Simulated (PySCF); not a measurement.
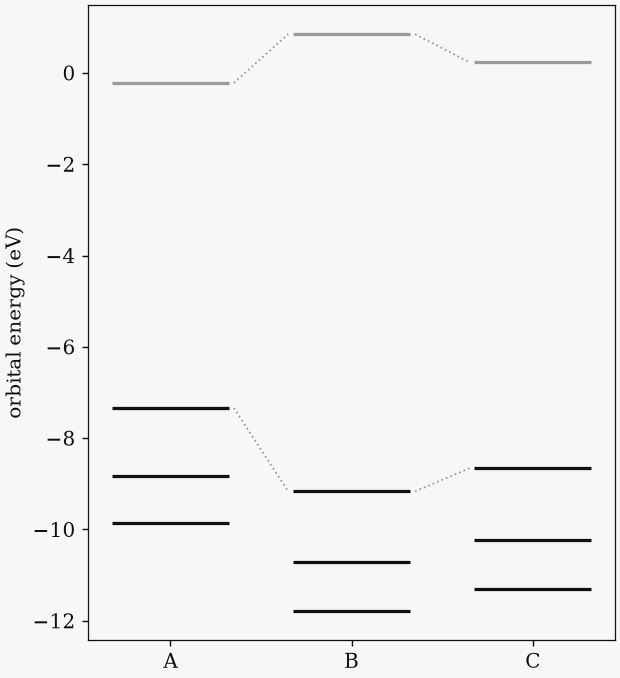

Frontier orbital energies of C₃H₅Cl (2-chloro-1-propene), SMILES C=C(C)Cl at one geometry, aug-cc-pVTZ, PySCF, at a PBE0-D3(BJ)/def2-TZVP geometry (no frequency check). Empty levels are grey, levels within 0.1 eV stand side by side; all columns show the same few orbitals around the gap. Dotted lines join the HOMOs and the LUMOs.

> The columns come from CAM-B3LYP, PBE0 and ωB97X-D. Which is which?

A: PBE0 (HOMO −7.34, LUMO −0.22, separation 7.12 eV)
B: ωB97X-D (HOMO −9.17, LUMO 0.85, separation 10.01 eV)
C: CAM-B3LYP (HOMO −8.66, LUMO 0.24, separation 8.90 eV)

Caveats, for all or some of the runs: empty levels above zero depend strongly on the basis.

Cost: 3 timed runs behind this (inputs of 9 atoms) needed 27 to 50 s of wall time each, on one thread of Arm Neoverse V2. The hosts were shared, so the times are rough.
